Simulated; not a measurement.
# Current against voltage: C4, between Au atomic chains, part 2 of 2

Aim: the current at finite bias, with the potential solved under it.

DFT PBE, plane waves, PAW; relaxation of a junction, electrodes held but for their tips (the session's first sound run).

So far: Set-up; Relaxation of the scattering region.

## Step 2: Relaxation of the scattering region (continued)

The steps of the relaxation:

| step | energy less that of the first step (eV) | largest force component (eV/Å) |
| --- | --- | --- |
| 1 | 0.0000 | 2.0128 |
| 2 | -0.1813 | 0.7105 |
| 3 | -0.1940 | 0.0780 |
| 4 | -0.1943 | 0.0226 |

The run keeps the 16 symmetry operations that it works with, so distortions that break them were not tested.

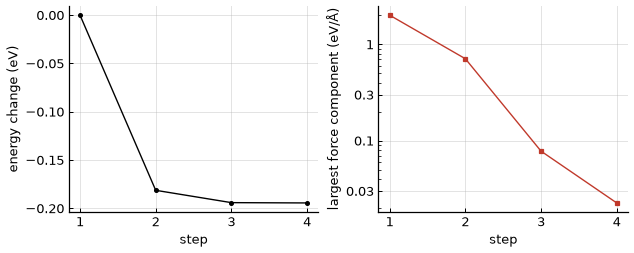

Energy and largest force along the relaxation.

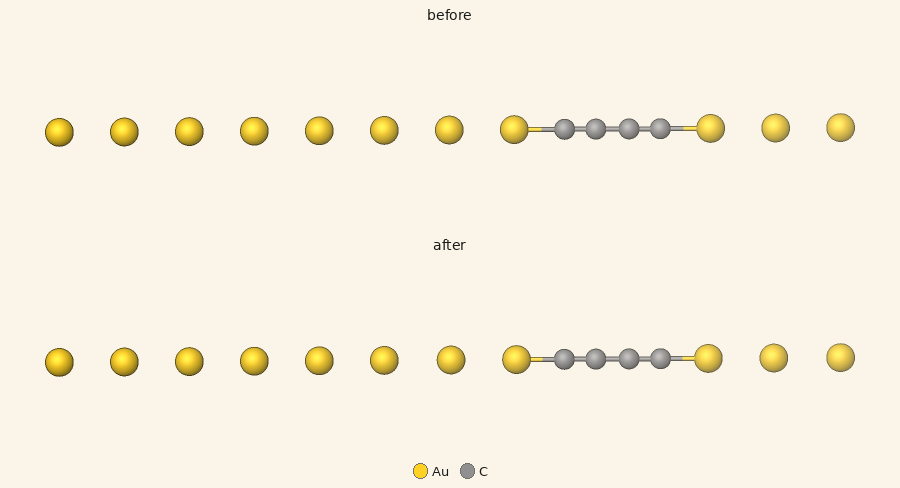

The structure before and after the relaxation, drawn at the same scale. Drawn is a stretch of 31 Å of the 86 Å that the atoms span along c, seen along the normal of the bc plane.

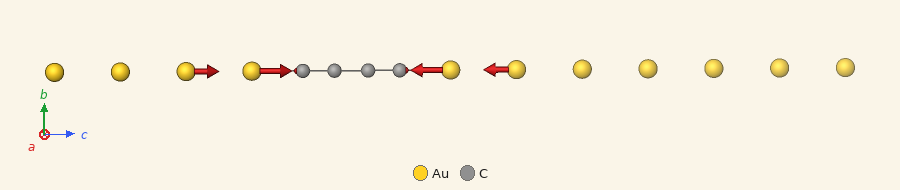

Displacements in the relaxation, exaggerated; the longest in the cell stands for 0.09 Å. Drawn is a stretch of 31 Å of the 86 Å that the atoms span along c, seen along the normal of the bc plane.

The atoms that moved most (Å):

| atom | dx | dy | dz | length |
| --- | --- | --- | --- | --- |
| Au21 | 0.000 | 0.000 | -0.092 | 0.092 |
| Au16 | 0.000 | 0.000 | 0.092 | 0.092 |
| Au15 | 0.000 | 0.000 | 0.072 | 0.072 |
| Au22 | 0.000 | 0.000 | -0.072 | 0.072 |
| C20 | 0.000 | 0.000 | 0.010 | 0.010 |
| C17 | 0.000 | 0.000 | -0.010 | 0.010 |

This step gave:

```yaml
energy_at_zero_smearing: -421731.5271 eV
```

The largest force component on a free atom ends at 0.023 eV/Å, under the limit of 0.07. The apex atoms end 7.67 Å apart, and their nearest bridge atoms lie at 1.91 Å (Au–C) and 1.91 Å (Au–C).

## Step 3: The sweep under bias

This step: DFT PBE, plane waves, PAW; current against voltage, self-consistent under bias.

Vacuum beyond both ends lets the two leads hold different Fermi levels, and the density is solved anew at each bias. Each lead has 16 atoms, since a wire screens slowly.

File input.yaml:

```yaml
crystal:
  lattice:
    - [6.0, 0.0, 0.0]
    - [0.0, 6.0, 0.0]
    - [0.0, 0.0, 99.858]
  atoms:
    - { symbol: Au, position: [0.5, 0.5, 2.0e-10] }
    - { symbol: Au, position: [0.5, 0.5, 0.0260369727] }
    - { symbol: Au, position: [0.5, 0.5, 0.0520739452] }
    - { symbol: Au, position: [0.5, 0.5, 0.0781109177] }
    - { symbol: Au, position: [0.5, 0.5, 0.1041478902] }
    - { symbol: Au, position: [0.5, 0.5, 0.1301848627] }
    - { symbol: Au, position: [0.5, 0.5, 0.1562218352] }
    - { symbol: Au, position: [0.5, 0.5, 0.1822588077] }
    - { symbol: Au, position: [0.5, 0.5, 0.2082957802] }
    - { symbol: Au, position: [0.5, 0.5, 0.2343327527] }
    - { symbol: Au, position: [0.5, 0.5, 0.2603697252] }
    - { symbol: Au, position: [0.5, 0.5, 0.2864066977] }
    - { symbol: Au, position: [0.5, 0.5, 0.3124436702] }
    - { symbol: Au, position: [0.5, 0.5, 0.3384806427] }
    - { symbol: Au, position: [0.5, 0.5, 0.3652388405] }
    - { symbol: Au, position: [0.5, 0.5, 0.3914774222] }
    - { symbol: C, position: [0.5, 0.5, 0.4106208484] }
    - { symbol: C, position: [0.5, 0.5, 0.4232393787] }
    - { symbol: C, position: [0.5, 0.5, 0.4365615387] }
    - { symbol: C, position: [0.5, 0.5, 0.449180069] }
    - { symbol: Au, position: [0.5, 0.5, 0.4683234953] }
    - { symbol: Au, position: [0.5, 0.5, 0.4945620769] }
    - { symbol: Au, position: [0.5, 0.5, 0.5213202747] }
    - { symbol: Au, position: [0.5, 0.5, 0.5473572472] }
    - { symbol: Au, position: [0.5, 0.5, 0.5733942197] }
    - { symbol: Au, position: [0.5, 0.5, 0.5994311922] }
    - { symbol: Au, position: [0.5, 0.5, 0.6254681647] }
    - { symbol: Au, position: [0.5, 0.5, 0.6515051372] }
    - { symbol: Au, position: [0.5, 0.5, 0.6775421097] }
    - { symbol: Au, position: [0.5, 0.5, 0.7035790822] }
    - { symbol: Au, position: [0.5, 0.5, 0.7296160547] }
    - { symbol: Au, position: [0.5, 0.5, 0.7556530272] }
    - { symbol: Au, position: [0.5, 0.5, 0.7816899997] }
    - { symbol: Au, position: [0.5, 0.5, 0.8077269722] }
    - { symbol: Au, position: [0.5, 0.5, 0.8337639447] }
    - { symbol: Au, position: [0.5, 0.5, 0.8598009172] }
kpoints:
  mp_grid: { grid: [1, 1, 1] }
scf:
  occupations: { method: fermi_dirac, width: 0.1 }
hamiltonian:
  xc: pbe
output:
  current_voltage:
    leads: [[9, 10], [25, 26]]
    bias: [0.3, 0.6, 1.0, 1.5]
    electrode_ends: [15, 20]
    kmesh: [1, 1]
  write_potential: true
  write_density: true
  volumetric_format: npy
basis:
  ecutwfc: "340 eV"
```

Launch:

```bash
> dft run input.yaml --threads 4 --pin off --max-ram 16384MiB --backend cpu --events-out ev --progress --plain --runs-dir out
```

Numbers of over 12 decimals in the logs are rounded to 6 here.

What it wrote:

```text
[...]
Crystal: 36 atoms, lattice volume = 3594.888 Å³
Basis set: ecut = 340 eV, 50953 PW (Γ)
Bands: 375, of which v1, the nominal top of the filled ones, is band 312 counted from 1 (311 counted from 0)
Symmetry: 16 space group operations
[...]
k-points: 1
[...]
SCF iter   1: F=—  HF=-421732.663728 eV  |F-HF|=—  |Δ(HF+E_count)|=         —  Δρ=4.39e-3  dr2=2.66e1  ethr=1.77e-3  ⟨swp⟩=9.0  Hψ=1770  notcnv=0  defer=8
[...]
SCF iter  15: F=-421732.324820 eV  HF=-421732.324820 eV  |F-HF|=9.49e-9  |Δ(HF+E_count)|=   3.60e-8  Δρ=6.03e-7  dr2=3.36e-8  ethr=1.60e-11  ⟨swp⟩=16.0  Hψ=1546  notcnv=0
[...]
SCF 1 converged in 15 iterations: F = -421732.324820 eV  dr2 = 3.36e-8
[...]
bias +0 V, iteration  1: dr2 3.21e2 eV, mean Fermi level -2.2286 eV
bias +0 V, iteration  2: dr2 6.07e1 eV, mean Fermi level -2.3799 eV
bias +0 V, iteration  3: dr2 3.40e1 eV, mean Fermi level -2.2864 eV
bias +0 V, iteration  4: dr2 1.19e1 eV, mean Fermi level -2.2866 eV
bias +0 V, iteration  5: dr2 1.64e1 eV, mean Fermi level -2.3154 eV
bias +0 V, iteration  6: dr2 9.41e0 eV, mean Fermi level -2.3423 eV
bias +0 V, iteration  7: dr2 7.55e0 eV, mean Fermi level -2.3235 eV
bias +0 V, iteration  8: dr2 2.29e-1 eV, mean Fermi level -2.3116 eV
bias +0 V, iteration  9: dr2 1.77e-1 eV, mean Fermi level -2.3128 eV
bias +0 V, iteration 10: dr2 4.14e-2 eV, mean Fermi level -2.3202 eV
bias +0 V, iteration 11: dr2 1.33e-1 eV, mean Fermi level -2.3206 eV
bias +0 V, iteration 12: dr2 4.98e-2 eV, mean Fermi level -2.3207 eV
bias +0 V, iteration 13: dr2 1.63e-2 eV, mean Fermi level -2.3193 eV
bias +0 V, iteration 14: dr2 2.54e-2 eV, mean Fermi level -2.3190 eV
bias +0 V, iteration 15: dr2 1.71e-3 eV, mean Fermi level -2.3193 eV
bias +0 V, iteration 16: dr2 1.66e-2 eV, mean Fermi level -2.3182 eV
bias +0 V, iteration 17: dr2 1.35e-3 eV, mean Fermi level -2.3180 eV
bias +0 V, iteration 18: dr2 7.30e-3 eV, mean Fermi level -2.3178 eV
bias +0 V, iteration 19: dr2 5.77e-3 eV, mean Fermi level -2.3179 eV
bias +0 V, iteration 20: dr2 4.24e-4 eV, mean Fermi level -2.3181 eV
bias +0 V, iteration 21: dr2 1.94e-3 eV, mean Fermi level -2.3177 eV
bias +0 V, iteration 22: dr2 4.11e-4 eV, mean Fermi level -2.3179 eV
bias +0 V, iteration 23: dr2 1.86e-3 eV, mean Fermi level -2.3178 eV
bias +0 V, iteration 24: dr2 1.29e-3 eV, mean Fermi level -2.3179 eV
bias +0 V, iteration 25: dr2 7.64e-4 eV, mean Fermi level -2.3179 eV
bias +0 V, iteration 26: dr2 4.37e-4 eV, mean Fermi level -2.3179 eV
bias +0 V, iteration 27: dr2 2.78e-5 eV, mean Fermi level -2.3179 eV
bias +0 V, iteration 28: dr2 1.43e-4 eV, mean Fermi level -2.3179 eV
bias +0 V, iteration 29: dr2 9.08e-6 eV, mean Fermi level -2.3180 eV
bias +0 V, iteration 30: dr2 3.24e-5 eV, mean Fermi level -2.3180 eV
bias +0 V, iteration 31: dr2 4.49e-5 eV, mean Fermi level -2.3180 eV
bias +0 V, iteration 32: dr2 2.20e-5 eV, mean Fermi level -2.3180 eV
bias +0 V, iteration 33: dr2 8.84e-6 eV, mean Fermi level -2.3180 eV
bias +0 V, iteration 34: dr2 1.25e-6 eV, mean Fermi level -2.3180 eV
bias +0 V, iteration 35: dr2 5.90e-6 eV, mean Fermi level -2.3180 eV
bias +0 V, iteration 36: dr2 1.22e-6 eV, mean Fermi level -2.3180 eV
bias +0 V, iteration 37: dr2 5.40e-6 eV, mean Fermi level -2.3181 eV
bias +0 V, iteration 38: dr2 2.40e-6 eV, mean Fermi level -2.3181 eV
bias +0 V, iteration 39: dr2 1.86e-6 eV, mean Fermi level -2.3181 eV
bias +0 V, iteration 40: dr2 5.17e-7 eV, mean Fermi level -2.3180 eV
[...]
bias +1.5 V, iteration 23: dr2 1.82e-5 eV, mean Fermi level -2.3800 eV
bias +1.5 V, iteration 24: dr2 4.20e-6 eV, mean Fermi level -2.3800 eV
bias +1.5 V, iteration 25: dr2 3.72e-6 eV, mean Fermi level -2.3800 eV
bias +1.5 V, iteration 26: dr2 1.26e-6 eV, mean Fermi level -2.3800 eV
bias +1.5 V, iteration 27: dr2 1.33e-6 eV, mean Fermi level -2.3800 eV
bias +1.5 V, iteration 28: dr2 2.15e-6 eV, mean Fermi level -2.3800 eV
bias +1.5 V, iteration 29: dr2 9.73e-7 eV, mean Fermi level -2.3800 eV
bias +1.5 V, iteration 30: dr2 6.13e-7 eV, mean Fermi level -2.3800 eV
bias +1.5 V, iteration 31: dr2 3.53e-7 eV, mean Fermi level -2.3800 eV
bias +1.5 V, iteration 32: dr2 1.44e-7 eV, mean Fermi level -2.3800 eV
bias +1.5 V, iteration 33: dr2 1.01e-7 eV, mean Fermi level -2.3800 eV
bias +1.5 V, iteration 34: dr2 7.69e-8 eV, mean Fermi level -2.3800 eV
transmission: 8 of 69 steps passed
transmission: 14 of 69 steps passed
[...]
transmission: 69 of 69 steps passed
WARN: The output density's exchange-correlation potential varies sharply where the density is thin. Do not read a vacuum level from v_tot or v_xc, or from such a field of the output density. On a cell that repeats whose density bears no net charge and no dipole along the vacuum's axis use v_es (v_loc + v_h of the components); under efield.dipole_correction with no amplitude use v_es + v_field, which holds any externa [...]
SCF converged after 15 iterations
Free energy (F): -421732.324820 eV
[...]
Internal energy: -421730.730788 eV  (E = F + TS)
E sigma→0 (E₀):  -421731.527804 eV
Entropy (-TS):   -1.594033 eV (-44.279 meV/atom)
Fermi energy:    -2.456516 eV
[...]
--- Band table (eV) ---
  k-point 0: bands = [... 308 lower, -2.6110, -2.6019, -2.6019, -2.5199, -2.5199, -2.4887, -2.4835, -2.1151, ... 59 higher]
--- Current–voltage curve ---
  leads      : [9, 10] from 0.00 to 33.80 and [25, 26] from 52.06 to 85.86 Å, reservoirs outside 21.51 and 64.35
  electrodes : end at 39.09 and 46.77 Å
  density    : 413 bands, filled at a thermal energy of 2.585e-2 eV; current at 300 K
  bias (V)   current (A)   every other point   every other energy   edges, levels   drop (V)   electrons moved   misfit (meV)   iterations
        +0      0.0000e0                   -             0.0000e0        0.0000e0     +0.000            0.00e0          373.0   42
      +0.3     1.9198e-7                   -            1.9386e-7      8.9168e-12     +0.296           2.78e-3          382.1   55
[...]
+1     3.0855e-7                   -            2.9957e-7      5.7763e-10     +0.997           1.44e-2          389.5   32
[...]
At 0 V the conductance is 3.4872e-5 S, 9.6867e13 S/m².
```

Wall time 15 min (4 threads of Intel Xeon Platinum 8488C (Sapphire Rapids), shared host); peak memory 5.3 GiB.

In the SCF lines HF is the Harris–Foulkes energy and dr2 the Hartree energy of the density residual, in eV; the loop may stop once dr2 is under the threshold and the program's other checks hold. Hψ counts applications of the Hamiltonian.

This step gave:

```yaml
conductance_at_zero_bias: 0.4501 G₀
current_at_the_highest_bias: 0.6466 μA
largest_misfit_of_the_leads: 391.6 meV
```

Cell area 36.000 Å^2. Table of current through one cell by bias:

| bias (V) | current through one cell (μA) |
| --- | --- |
| 0.000 | 0 |
| 0.300 | 0.192 |
| 0.600 | 0.198 |
| 1.000 | 0.309 |
| 1.500 | 0.647 |

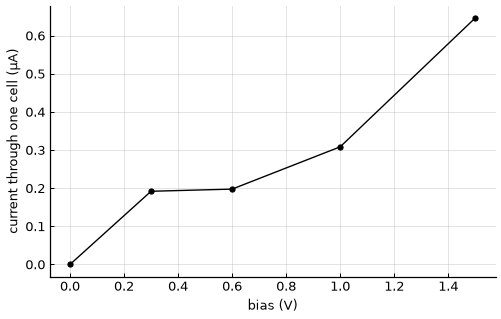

Current through one cell against bias.

Bias 0 V. The transmission and channels at 0 V by energy, zero at the mean Fermi level:

| energy (eV) | transmission | channels, lower lead | channels, upper lead |
| --- | --- | --- | --- |
| -0.259 | 0.176 | 4 | 4 |
| -0.233 | 0.179 | 4 | 4 |
| -0.207 | 0.190 | 4 | 4 |
| -0.181 | 0.217 | 4 | 4 |
| -0.155 | 0.270 | 3 | 3 |
| -0.129 | 0.384 | 3 | 3 |
| -0.103 | 0.654 | 3 | 3 |
| -0.078 | 1.33 | 3 | 3 |
| -0.052 | 2.00 | 3 | 3 |
| -0.026 | 1.24 | 3 | 3 |
| 0.000 | 0.00346 | 1 | 1 |
| 0.026 | 0.00320 | 1 | 1 |
| 0.052 | 0.00295 | 1 | 1 |
| 0.078 | 0.00272 | 1 | 1 |
| 0.103 | 0.00250 | 1 | 1 |
| 0.129 | 0.00231 | 1 | 1 |
| 0.155 | 0.00214 | 1 | 1 |
| 0.181 | 0.00199 | 1 | 1 |
| 0.207 | 0.00185 | 1 | 1 |
| 0.233 | 0.00173 | 1 | 1 |
| 0.259 | 0.00162 | 1 | 1 |

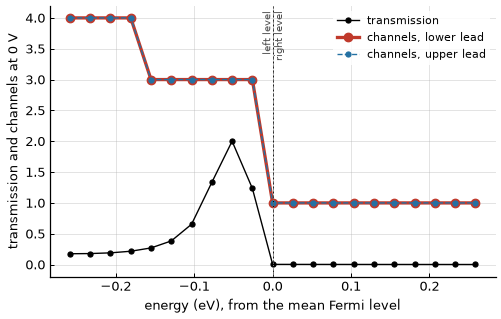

Transmission and channels at 0 V, plotted against energy.

Bias 0.6 V. The transmission and channels at 0.6 V by energy, zero at the mean Fermi level:

| energy (eV) | transmission | channels, lower lead | channels, upper lead |
| --- | --- | --- | --- |
| -0.569 | 0.152 | 5 | 4 |
| -0.491 | 0.111 | 4 | 4 |
| -0.388 | 0.0941 | 4 | 3 |
| -0.336 | 0.119 | 4 | 3 |
| -0.310 | 0.00279 | 4 | 1 |
| -0.207 | 0.00251 | 4 | 1 |
| -0.129 | 0.00285 | 4 | 1 |
| -0.052 | 0.00323 | 4 | 1 |
| 0.000 | 0.00327 | 4 | 1 |
| 0.052 | 0.00318 | 4 | 1 |
| 0.129 | 0.00293 | 3 | 1 |
| 0.207 | 0.00248 | 3 | 1 |
| 0.310 | 0.00200 | 1 | 1 |
| 0.388 | 0.00170 | 1 | 1 |
| 0.491 | 0.00140 | 1 | 1 |
| 0.569 | 0.00124 | 1 | 1 |

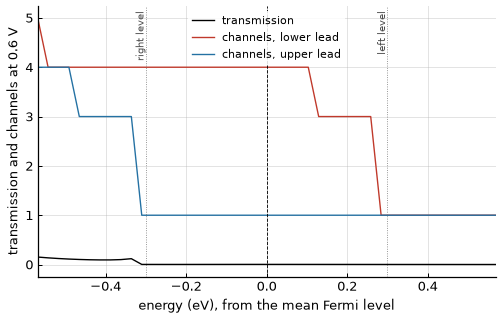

Transmission and channels at 0.6 V against energy.

Bias 1.5 V. Transmission and channels at 1.5 V against energy, zero at the mean Fermi level:

| energy (eV) | transmission | channels, lower lead | channels, upper lead |
| --- | --- | --- | --- |
| -1.008 | 0.186 | 3 | 4 |
| -0.905 | 0.136 | 3 | 3 |
| -0.801 | 0.137 | 3 | 3 |
| -0.698 | 0.0104 | 3 | 1 |
| -0.595 | 0.00942 | 5 | 1 |
| -0.491 | 0.0147 | 5 | 1 |
| -0.439 | 0.0340 | 5 | 1 |
| -0.388 | 0.00520 | 5 | 1 |
| -0.310 | 3.5e-4 | 6 | 1 |
| -0.207 | 0.00353 | 6 | 1 |
| -0.129 | 0.00177 | 6 | 1 |
| -0.103 | 0.00162 | 4 | 1 |
| 0.000 | 0.00169 | 4 | 1 |
| 0.103 | 0.00143 | 4 | 1 |
| 0.207 | 0.00128 | 4 | 1 |
| 0.310 | 0.00162 | 4 | 1 |
| 0.388 | 0.00208 | 4 | 1 |
| 0.491 | 0.00245 | 4 | 1 |
| 0.595 | 0.00212 | 3 | 1 |
| 0.698 | 0.00213 | 3 | 1 |
| 0.801 | 0.00178 | 1 | 1 |
| 0.905 | 0.00149 | 1 | 1 |
| 1.008 | 0.00128 | 1 | 1 |

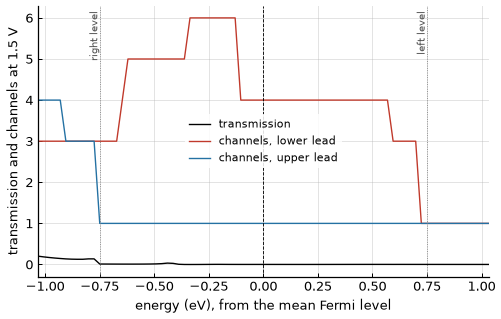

Transmission and channels at 1.5 V against energy.

The Hartree potential energy less that at 0 V, planar mean (0.3 V) oscillates, so the rows of the table below give means over windows of 10 Å about each position, cut where the curve ends. Its maxima inside the range that stand out by 2 % of the span (Å: eV): 8.1: 0.136, 41.2: 0.160, 50.8: -0.119, 55.1: -0.125, 60.1: -0.151, 65.2: -0.155. Its minima: 30.8: 0.122, 49.2: -0.145, 53.2: -0.149, 58.5: -0.163, 62.8: -0.176, 67.7: -0.168.

The Hartree potential energy less that at 0 V, planar mean by z; means over each step:

| z (Å) | 0.3 V (eV) | 0.6 V (eV) | 1 V (eV) | 1.5 V (eV) |
| --- | --- | --- | --- | --- |
| 0 | 0.111 | 0.222 | 0.374 | 0.564 |
| 10 | 0.136 | 0.271 | 0.456 | 0.687 |
| 20 | 0.131 | 0.267 | 0.449 | 0.683 |
| 30 | 0.125 | 0.264 | 0.449 | 0.685 |
| 40 | 0.142 | 0.292 | 0.487 | 0.724 |
| 50 | -0.0866 | -0.193 | -0.342 | -0.545 |
| 60 | -0.157 | -0.323 | -0.539 | -0.808 |
| 70 | -0.163 | -0.327 | -0.542 | -0.809 |
| 80 | -0.162 | -0.324 | -0.539 | -0.806 |
| 90 | -0.0992 | -0.199 | -0.330 | -0.493 |

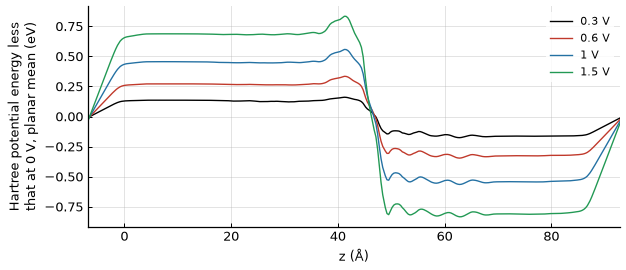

Hartree potential energy less that at 0 V, planar mean, plotted against z.

The electron density less that at 0 V, planar mean (0.3 V) oscillates, so the rows of the table below give means over windows of 10 Å about each position, cut where the curve ends. Its first 14 maxima inside the range that stand out by 2 % of the span (Å: e/Å³): -0.8: 7.1e-5, 18.2: 2.4e-5, 20.8: 3.5e-5, 22.2: 1.5e-5, 23.5: 1.2e-4, 24.4: 2.4e-5, 25.9: 6.0e-5, 27.5: 3.4e-5, 28.4: 7.0e-5, 29.9: 2.7e-5, 31.2: 9.1e-5, 32.4: 3.6e-5, 33.9: 8.3e-5, 35.5: 3.0e-5. Its first 14 minima: 17.7: -1.4e-5, 20.5: -4.1e-5, 21.1: -3.9e-5, 22.8: -4.2e-5, 23.8: -4.6e-5, 25.4: -6.9e-5, 26.5: -7.5e-5, 28.1: -6.6e-5, 29.1: -6.5e-5, 30.8: -9.2e-5, 31.8: -6.5e-5, 33.6: -5.1e-6, 34.2: -6.3e-5, 36.1: -3.5e-5.

The electron density less that at 0 V, planar mean by z; means over each step:

| z (Å) | 0.3 V (e/Å³) | 0.6 V (e/Å³) | 1 V (e/Å³) | 1.5 V (e/Å³) |
| --- | --- | --- | --- | --- |
| 0 | 1.3e-5 | 2.6e-5 | 4.3e-5 | 6.4e-5 |
| 10 | 3.6e-8 | 9.3e-8 | 2.4e-7 | 3.0e-7 |
| 20 | 2.5e-6 | 9.9e-7 | 1.0e-6 | -1.5e-6 |
| 30 | -2.5e-6 | -2.3e-6 | -2.5e-6 | -1.5e-6 |
| 40 | 3.3e-5 | 7.0e-5 | 1.2e-4 | 2.0e-4 |
| 50 | -3.9e-5 | -8.0e-5 | -1.4e-4 | -2.3e-4 |
| 60 | 4.1e-6 | 6.8e-6 | 9.5e-6 | 1.2e-5 |
| 70 | 2.1e-6 | 3.5e-6 | 5.0e-6 | 7.5e-6 |
| 80 | -1.4e-6 | -2.1e-6 | -3.3e-6 | -4.7e-6 |
| 90 | -1.5e-5 | -3.0e-5 | -5.1e-5 | -7.6e-5 |

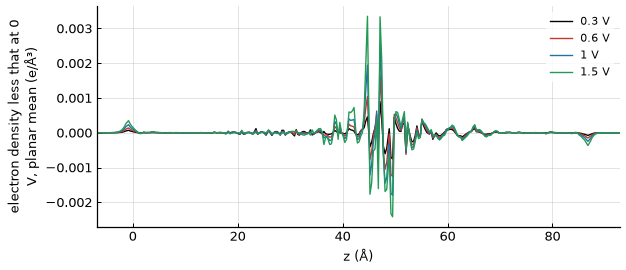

Electron density less that at 0 V, planar mean, plotted against z.

By hand: at 1.5 V the window reaches from -0.75 to 0.75 eV, and the mean transmission a spin over it is 0.00483. With sharp Fermi edges I = G0 × V × T̄ = 77.48 μS × 1.5 V × 0.00483 = 0.561 μA, against 0.647 μA from the program at 300 K. The two differ where T is steep or peaked near the window's edges, through thermal tails or peaks between the kept energies.

The zero-bias conductance is 0.450 G₀; current over voltage goes 0.00826 at +0.3 V, 0.00425 at +0.6 V, 0.00398 at +1 V and 0.00556 at +1.5 V in the same unit. The leads' misfit reaches 392 meV.

## Step 4: Outcome

```json
{"conductance at zero bias": "0.450 G₀", "current at +0.3 V": "0.192 μA", "current at +0.6 V": "0.198 μA", "current at +1 V": "0.309 μA", "current at +1.5 V": "0.647 μA"}
```

**Reading.** The junction conducts 0.450 G₀ at zero bias and carries 0.647 μA at 1.50 V. At 1.50 V the current is 0.01 times what the zero-bias conductance would give; over all biases of the sweep that ratio lies between 0.0088 and 0.018. Of the 1.50 V, 1.50 V drops at the junction. The leads' misfit reaches 392 meV, above the few hundredths of an eV that the manual allows, so the currents are rough. A wire screens slowly, so the current depends on the leads' length and the box width; neither was converged here. Transport is coherent and elastic here: the atoms are frozen, so scattering by vibrations plays no part. Spin-orbit coupling is left out, which matters for the bands of heavy atoms. A cutoff under the files' recommended one was taken to save time; its effect on T(E) was not tested here.

[Logs are printed without paths, hosts, clocks, repeated set-up lines and the standing remarks that a program may print on its own settings, such as how far it seeks lower states.]

[Hosts, paths, dates, database ids (printed as entryN), source tags and the programs' standing remarks are cut or masked in the printed files.]
